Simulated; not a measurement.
## Single-point calculation of Zn7Cu

System: Zn7Cu (P1, 16 atoms in the cell).
Method: DFT, PBE, plane waves, PAW.

The structure was built on a prototype by a generator; it need not be a known phase. The run did not end well. Figures and captions count atoms from 1; the log counts them from 0 in places.

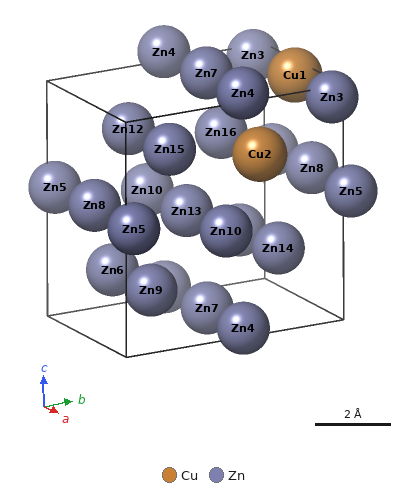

The input geometry (spheres-only view of the cell of the calculation, seen slightly off an axis; atoms are numbered from 1 in the order of the input). An atom can appear more than once, as a periodic image.

Input file
```yaml
crystal:
  lattice:
    - [5.511589, -0.028571, -0.023493]
    - [0.002407, 6.387036, 0.249311]
    - [-0.01685, 0.235722, 6.492793]
  atoms:
    - { symbol: Cu, position: [0.5010754666, 0.9597429265, 0.9596656821] }
    - { symbol: Cu, position: [0.7494170635, 0.7069687037, 0.7068069256] }
    - { symbol: Zn, position: [0.9877529427, 0.9533814594, 0.9533779347] }
    - { symbol: Zn, position: [0.9955983959, 0.5401932164, 0.0370436969] }
    - { symbol: Zn, position: [0.9970556449, 0.0367374416, 0.5411464672] }
    - { symbol: Zn, position: [0.2532667986, 0.2079233485, 0.20773695] }
    - { symbol: Zn, position: [0.5033597703, 0.5522559229, 0.0345286768] }
    - { symbol: Zn, position: [0.5032855542, 0.0351732828, 0.5537563156] }
    - { symbol: Zn, position: [0.7431450862, 0.2076881088, 0.2077432086] }
    - { symbol: Zn, position: [0.9974939299, 0.461524177, 0.4632456863] }
    - { symbol: Zn, position: [0.2514504509, 0.7936373276, 0.2835208709] }
    - { symbol: Zn, position: [0.249851708, 0.2838094383, 0.7954399878] }
    - { symbol: Zn, position: [0.4996744293, 0.4605805899, 0.4626820865] }
    - { symbol: Zn, position: [0.7453378172, 0.7924432834, 0.2937745785] }
    - { symbol: Zn, position: [0.7447600851, 0.2937919126, 0.7934505585] }
    - { symbol: Zn, position: [0.2528071936, 0.7098568888, 0.711730649] }
basis:
  ecutwfc: 420
  ecutrho_ratio: 8
kpoints:
  mp_grid: { grid: [5, 6, 5], shift: [0.5, 0.5, 0.5] }
hamiltonian:
  xc: pbe
scf:
  occupations: { method: gaussian, width: 0.1 }
  algorithm: direct_min
output:
  forces: true
  eigenvalues: true
  stress: true
```

Run as:
```bash
dft run input.yaml --threads 4 --pin off --max-ram 9216MiB --backend cpu --events-out ev --progress --plain --runs-dir out
```

What the program printed
```
Engine: dft, aarch64-unknown-linux-gnu
Pseudopotentials: kind: paw
Pseudopotential: Cu, paw, valence charge 19, recommended cutoff 420 eV (normal), Cu.paw
Pseudopotential: Zn, paw, valence charge 12, recommended cutoff 420 eV (normal), Zn.paw
Functional definition: PBE
  parameter kappa = 0.804
  parameter beta = 0.06672455060314922
  exchange = pbe_x(kappa = kappa, mu = beta*pi^2/3)
  correlation = pbe_c(beta = beta)
Crystal: 16 atoms, lattice volume = 228.238 Å³
Basis set: ecut = 420 eV, 4471 PW (Γ), exchange–correlation on 108×128×128 points (8 copies of the dense FFT grid, shifted against one another)
Bands: 124, of which v1, the nominal top of the filled ones, is band 103 counted from 1 (102 counted from 0)
Symmetry: 1 space group operations
Space group: P1 (ITA 1), of the structure as read, at distance tolerance 6.1e-5 Å
k-points: 75 of 150 (time reversal used)
Non-local potential: Cu, projectors of the file, l = 0: 3, l = 1: 2, l = 2: 3, l = 3: 1
Non-local potential: Zn, projectors of the file, l = 0: 2, l = 1: 2, l = 2: 3, l = 3: 1
PAW form: soft (Blöchl's): semilocal exchange-correlation on the pseudo side does not see the compensation charge
PAW one-centre angular grid: Cu, 590 points (default); XC on 64 Gauss nodes
PAW one-centre angular grid: Zn, 590 points (default); XC on 64 Gauss nodes
Initial density: superposition of atomic densities (neutral atoms: chi_scale 0, normalization atom), corrected by the library's trained network
Initial wavefunctions: pseudopotential atomic-orbital guess
Functional: x = pbe(κ = 0.804, μ = 0.2195149727645171), c = pbe(β = 0.06672455060314922)
SCF iter   1: F=—  HF=-59717.229997 eV  |F-HF|=—  |Δ(HF+E_count)|=         —  Δρ=1.18e-3  dr2=4.60e-3  ethr=1.77e-3  ⟨swp⟩=12.7  Hψ=42945  notcnv=9
preconditioner: auto → Kerker (q_TF=auto, 2.682 Å⁻¹)  [metal: Δε(μ)=0.005 eV  Ē_g=10.697 eV  σ=0.100 eV  W_gap=0.03  n_scr=78 (ndim 8)  ℏωp=33.9 eV  f_vac=0.000  D(μ)=3.71/eV (n_scr^D=18)]
SCF iter   2: F=—  HF=-59717.231961 eV  |F-HF|=—  |Δ(HF+E_count)|=   1.96e-3  Δρ=9.98e-4  dr2=1.96e-3  ethr=2.23e-6  ⟨swp⟩=5.6  Hψ=26746  notcnv=0  defer=46
iter 3 solved again at ethr=8.24e-8 eV; its pass at ethr=9.52e-7 eV (dr2=1.70e-4 eV) is discarded
SCF iter   3: F=—  HF=-59717.231452 eV  |F-HF|=—  |Δ(HF+E_count)|=   5.09e-4  Δρ=1.91e-4  dr2=1.85e-4  ethr=8.24e-8  ⟨swp⟩=3.1  Hψ=36589  notcnv=0  defer=11
```

What the run reported

```tsv
quantity	value
outcome	stopped at the time limit
space group (tolerance 0.01 Å)	P1 (1)
hardware	4 threads of Arm Neoverse V2, 24 GiB of memory available, shared host
wall time	3.3 min (CPU time 13 min)
peak memory	5 GiB
```

Settings chosen away from the usual ones: kpoints.mp_grid.shift set to [0.5, 0.5, 0.5]; basis.ecutrho_ratio set to 8; scf.algorithm set to direct_min. The run was cut off by its time limit, so the output is incomplete.
